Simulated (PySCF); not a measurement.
# SiCl3 (charge +1): single-point calculation

The run: single-point calculation of SiCl3, charge +1. Method and program: RPA (PBE)/STO-6G, RKS (PySCF 2.14.0).

The geometry is that of the parent species in another charge or spin state. The geometry comes from this level: PBE0-D4/def2-TZVP.

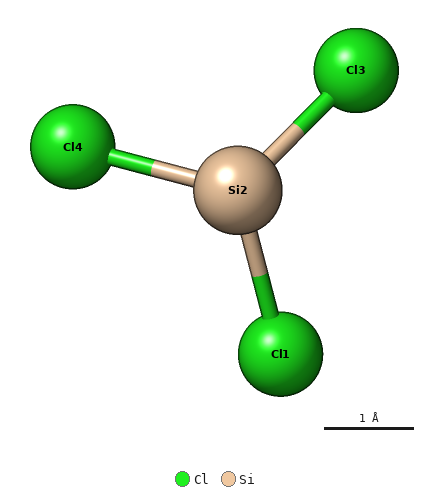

Fig. 1: The input geometry (ball-and-stick view, seen on its broad side; atoms are numbered from 1 in the order of the input).

**Summary**

```tsv
quantity	value
outcome	converged
total energy	−1661.800922 hartree
SCF energy	−1663.337869 hartree
correlation energy	−0.172709 hartree
basis functions	36
HOMO of the SCF reference	−13.19 eV
LUMO of the SCF reference	−11.33 eV
hardware	1 thread of Arm Neoverse V1, 24 GiB of memory available, shared host
wall time	7.8 s
peak memory	0.27 GiB
```

The record of the run, not the program, notes: dipole of an ion depends on the origin.

**The input (input.py)**
```python
from pyscf import gto, dft
from pyscf.gw.rpa import RPA

mol = gto.M(
    atom='''
Cl    -1.524800    -0.591600     1.030100
Si     0.116100     0.389400     0.310600
Cl     1.694700    -0.903800     0.219000
Cl    -0.286000     1.105900    -1.559700
''',
    spin=0,
    basis='sto-6g',
    verbose=3,
    max_memory=1860,
    charge=1,
)

myscf = dft.RKS(mol)
myscf.xc = 'pbe'
myscf.grids.level = 5
myscf.conv_tol = 1e-10
myscf.kernel()
if not myscf.converged:
    myscf = myscf.newton().run(myscf.mo_coeff, myscf.mo_occ)

rpa = RPA(myscf, frozen=20)
rpa.kernel()
e_exx = myscf.to_hf().energy_tot(myscf.make_rdm1())
e_final = e_exx + rpa.e_corr
print('E(%s) = %.9f' % ('PBE', e_final))
```

Launched with:
```bash
OMP_NUM_THREADS=1 python input.py
```

**What the program printed**
```
converged SCF energy = -1663.33786868714

WARN: Even tempered Gaussians are generated as DF auxbasis for  Si Cl

E(RPA) = -1661.79835542217  E_corr = -0.172708534655606  E_hf = -1661.62564688752
E(PBE) = -1661.800921574
```

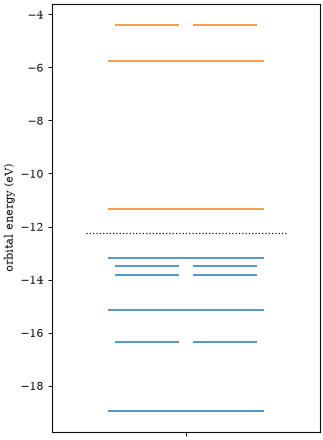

Fig. 2: Orbital energies near the frontier (SCF reference); the dotted line parts filled from empty levels, and levels within 0.02 eV of each other stand side by side. Highest filled −13.19 eV, lowest empty −11.33 eV, 1.86 eV apart.
